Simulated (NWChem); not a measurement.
# Run report: C2H4Cl2Si, single-point calculation

- system: C2H4Cl2Si
- method: CAM-B3LYP/pcseg-1, RKS (NWChem 7.3.0)

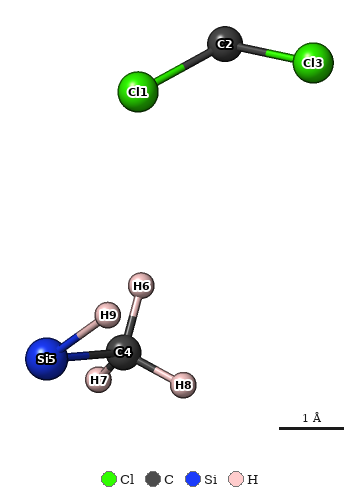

Figure 1. The structure as given in the input (ball-and-stick view, seen at an oblique angle; atoms are numbered from 1 in the order of the input). Bond lengths as drawn: C–Cl 1.71 Å, C–H 1.09 to 1.10 Å, C–Si 1.89 Å and H–Si 1.53 Å.

Input:
```
start mol
title "C2H4Cl2Si"
memory 2200 mb
charge 0

geometry units au noautosym nocenter noautoz
   Cl     2.33702430    -0.62234350     1.21755054
   C     -0.43766057    -1.10573545    -0.35867002
   Cl    -1.89936373     1.72809785    -0.85888052
   C      8.09341353     4.89063011    -0.66051597
   Si     9.74973958     5.98933577     2.31232558
   H      6.31799694     3.94153406    -0.16155269
   H      9.22851532     3.62457030    -1.82517308
   H      7.54098989     6.53737525    -1.79482408
   H      7.51844546     7.59244714     3.21805241
end

basis spherical bse
   * library pcseg-1
end

dft
   xc xcamb88 1.00 lyp 0.81 vwn_5 0.19 hfexch 1.00
   cam 0.33 cam_alpha 0.19 cam_beta 0.46
   grid fine
   convergence energy 1e-08
   direct
   iterations 100
   mulliken
   print low
end

task dft
```

Run on 1 thread of Intel Xeon (Granite Rapids), 16 GiB of memory available, shared host.

Run as:
```bash
nwchem mol.nw > mol.out
```

Output:
```
Northwest Computational Chemistry Package (NWChem) 7.3.0
             --------------------------------------------------------

           Job information
           ---------------

    nwchem branch   = 7.3.0
    use scalapack   = T
    input           = mol.nw
    prefix          = mol.
    data base       = ./mol.db
    status          = startup
    nproc           =        1

           Memory information
           ------------------

    heap     =     72089594 doubles =      550.0 Mbytes
    stack    =     72089599 doubles =      550.0 Mbytes
    global   =    144179200 doubles =     1100.0 Mbytes (distinct from heap & stack)
    total    =    288358393 doubles =     2200.0 Mbytes
    verify   = yes
    hardfail = no

           Directory information
           ---------------------

  0 permanent = .
  0 scratch   = .

                                NWChem Input Module
                                -------------------

                                     C2H4Cl2Si
                                     ---------

                             Geometry "geometry" -> ""
                             -------------------------

 Output coordinates in a.u. (scale by  1.000000000 to convert to a.u.)

  No.       Tag          Charge          X              Y              Z
 ---- ---------------- ---------- -------------- -------------- --------------
    1 Cl                  17.0000     2.33702430    -0.62234350     1.21755054
    2 C                    6.0000    -0.43766057    -1.10573545    -0.35867002
    3 Cl                  17.0000    -1.89936373     1.72809785    -0.85888052
    4 C                    6.0000     8.09341353     4.89063011    -0.66051597
    5 Si                  14.0000     9.74973958     5.98933577     2.31232558
    6 H                    1.0000     6.31799694     3.94153406    -0.16155269
    7 H                    1.0000     9.22851532     3.62457030    -1.82517308
    8 H                    1.0000     7.54098989     6.53737525    -1.79482408
    9 H                    1.0000     7.51844546     7.59244714     3.21805241

      Atomic Mass
      -----------

      Cl                34.968850
      C                 12.000000
      Si                27.976930
      H                  1.007825

 Effective nuclear repulsion energy (a.u.)     258.3482374602

            Nuclear Dipole moment (a.u.)
            ----------------------------
        X                 Y               Z
 ---------------- ---------------- ----------------
   220.4770491800   147.0538194400    31.7913350800

            XYZ format geometry
            -------------------
     9
 geometry
 Cl                    1.23670009    -0.32933002     0.64430005
 C                    -0.23160002    -0.58513004    -0.18980001
 Cl                   -1.00510007     0.91447007    -0.45450003
 C                     4.28285031     2.58801019    -0.34953002
 Si                    5.15934037     3.16942023     1.22363009
 H                     3.34334024     2.08577015    -0.08549001
 H                     4.88352035     1.91804014    -0.96584007
 H                     3.99052028     3.45943025    -0.94978007
 H                     3.97859029     4.01775029     1.70292012

 ==============================================================================
                                internuclear distances
 ------------------------------------------------------------------------------
       center one      |      center two      | atomic units |       a.u.
 ------------------------------------------------------------------------------
    2 C                |   1 Cl               |     3.22754  |     3.22754
    3 Cl               |   2 C                |     3.22760  |     3.22760
    5 Si               |   4 C                |     3.57608  |     3.57608
    6 H                |   4 C                |     2.07409  |     2.07409
    7 H                |   4 C                |     2.06102  |     2.06102
    8 H                |   4 C                |     2.07451  |     2.07451
    9 H                |   5 Si               |     2.89292  |     2.89292
 ------------------------------------------------------------------------------
                         number of included internuclear distances:          7
 ==============================================================================

 ==============================================================================
                                 internuclear angles
 ------------------------------------------------------------------------------
        center 1       |       center 2       |       center 3       |  degrees
 ------------------------------------------------------------------------------
    1 Cl               |   2 C                |   3 Cl               |   109.48
    5 Si               |   4 C                |   6 H                |   109.70
    5 Si               |   4 C                |   7 H                |   113.79
    5 Si               |   4 C                |   8 H                |   109.51
    6 H                |   4 C                |   7 H                |   109.04
    6 H                |   4 C                |   8 H                |   105.48
    7 H                |   4 C                |   8 H                |   108.98
    4 C                |   5 Si               |   9 H                |    94.20
 ------------------------------------------------------------------------------
                            number of included internuclear angles:          8
 ==============================================================================

 Summary of "ao basis" -> "" (spherical)
 ------------------------------------------------------------------------------
       Tag                 Description            Shells   Functions and Types
 ---------------- ------------------------------  ------  ---------------------
 *                          pcseg-1                   on all atoms

                                 NWChem DFT Module
                                 -----------------

                                     C2H4Cl2Si

                      Basis "ao basis" -> "ao basis" (spherical)
                      -----
  [basis functions not shown]

 Summary of "ao basis" -> "ao basis" (spherical)
 ------------------------------------------------------------------------------
       Tag                 Description            Shells   Functions and Types
 ---------------- ------------------------------  ------  ---------------------
 Cl                         pcseg-1                  8       18   4s3p1d
 C                          pcseg-1                  6       14   3s2p1d
 Si                         pcseg-1                  8       18   4s3p1d
 H                          pcseg-1                  3        5   2s1p

  int_init: cando_txs set to always be  F
  Caching 1-el integrals
   Time after variat. SCF:      0.3

     ---------------------------------------------
      Total Density - Mulliken Population Analysis
     ---------------------------------------------

    Atom       Charge   Shell Charges
 -----------   ------   -------------------------------------------------------
    1 Cl  17    17.20   2.00  2.00  1.23  0.70  5.99  3.86  1.38  0.03
    2 C    6     5.60   2.00  0.92  0.90  1.11  0.65  0.04
    3 Cl  17    17.20   2.00  2.00  1.23  0.70  5.99  3.86  1.38  0.03
    4 C    6     6.87   2.00  0.80  0.51  2.20  1.34  0.01
    5 Si  14    13.51   2.00  2.00  1.15  0.70  5.99  1.31  0.29  0.07
    6 H    1     0.80   0.67  0.11  0.02
    7 H    1     0.82   0.69  0.11  0.02
    8 H    1     0.80   0.67  0.12  0.02
    9 H    1     1.20   0.76  0.43  0.01
   Time prior to 1st pass:      0.3

           Memory utilization after 1st SCF pass:
           Heap Space remaining (MW):       35.98            35977690
          Stack Space remaining (MW):       72.09            72088820

   convergence    iter        energy       DeltaE   RMS-Dens  Diis-err    time
 ---------------- ----- ----------------- --------- --------- ---------  ------
 d= 0,ls=0.0,diis     1  -1288.1405301340 -1.55D+03  1.27D-02  7.89D-01     3.0
 d= 0,ls=0.0,diis     2  -1288.0995464982  4.10D-02  7.47D-03  1.13D+00     5.4
 d= 0,ls=0.0,diis     3  -1288.2425801047 -1.43D-01  1.85D-03  2.17D-02     8.5
 d= 0,ls=0.0,diis     4  -1288.2457844212 -3.20D-03  4.92D-04  2.26D-03    11.6
 d= 0,ls=0.0,diis     5  -1288.2461230575 -3.39D-04  2.23D-04  1.15D-04    14.6
  Resetting Diis
 d= 0,ls=0.0,diis     6  -1288.2461544212 -3.14D-05  1.22D-04  2.53D-05    17.7
 d= 0,ls=0.0,diis     7  -1288.2461621160 -7.69D-06  3.08D-05  8.91D-07    20.7
 d= 0,ls=0.0,diis     8  -1288.2461625370 -4.21D-07  8.42D-06  4.08D-07    23.7
 d= 0,ls=0.0,diis     9  -1288.2461626257 -8.87D-08  1.05D-05  1.05D-07    26.8
 d= 0,ls=0.0,diis    10  -1288.2461626647 -3.90D-08  2.81D-06  1.80D-08    29.8
 d= 0,ls=0.0,diis    11  -1288.2461626687 -4.02D-09  3.08D-07  8.37D-10    32.8

         Total DFT energy =    -1288.246162668747
      One electron energy =    -2289.933736628393
           Coulomb energy =      832.894907528374
    Exchange-Corr. energy =      -89.555571028890
 Nuclear repulsion energy =      258.348237460162

 Numeric. integr. density =       63.999999698517

     Total iterative time =     32.4s

     ---------------------------------------------
      Total Density - Mulliken Population Analysis
     ---------------------------------------------

    Atom       Charge   Shell Charges
 -----------   ------   -------------------------------------------------------
    1 Cl  17    16.99   2.00  1.99  1.27  0.68  5.99  3.82  1.19  0.05
    2 C    6     6.03   2.00  0.94  0.85  1.58  0.62  0.05
    3 Cl  17    16.98   2.00  1.99  1.27  0.68  5.99  3.82  1.19  0.05
    4 C    6     6.52   1.99  0.72  0.48  2.18  1.13  0.02
    5 Si  14    13.67   2.00  1.99  1.18  0.64  5.98  1.58  0.20  0.09
    6 H    1     0.88   0.74  0.12  0.02
    7 H    1     0.89   0.75  0.12  0.02
    8 H    1     0.88   0.74  0.12  0.02
    9 H    1     1.16   0.76  0.40  0.01

     -------------------------------------------
      Total Density - Lowdin Population Analysis
     -------------------------------------------

    Atom       Charge   Shell Charges
 -----------   ------   -------------------------------------------------------
    1 Cl  17    16.88   2.00  1.96  1.05  0.76  5.92  3.55  1.59  0.06
    2 C    6     6.23   1.99  0.85  0.67  1.51  1.12  0.10
    3 Cl  17    16.88   2.00  1.96  1.05  0.76  5.92  3.54  1.59  0.06
    4 C    6     6.44   1.98  0.56  0.41  2.01  1.43  0.05
    5 Si  14    13.65   2.00  1.95  0.92  0.63  5.88  1.55  0.60  0.12
    6 H    1     0.93   0.64  0.24  0.05
    7 H    1     0.94   0.66  0.23  0.05
    8 H    1     0.92   0.64  0.23  0.05
    9 H    1     1.14   0.70  0.42  0.02

 Task  times  cpu:       32.8s     wall:       32.8s
 Total times  cpu:       32.8s     wall:       32.8s
```

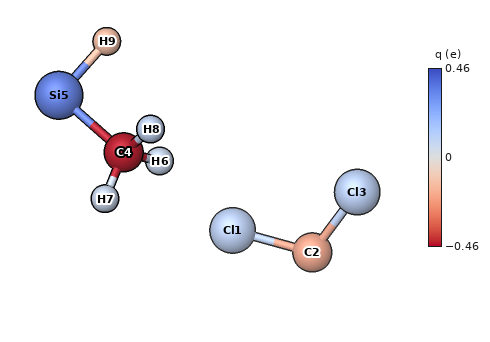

Figure 2. Löwdin charges, as the colour of each atom (ball-and-stick view, seen at a tilt; atoms are numbered from 1 in the order of the input). By element: Cl +0.12, C −0.44 to −0.23, Si +0.35 and H −0.14 to +0.08 e.

Results in brief:

```csv
quantity,value
outcome,converged
total energy,−1288.246163 hartree
wall time,34 s
peak memory,0.12 GiB
```
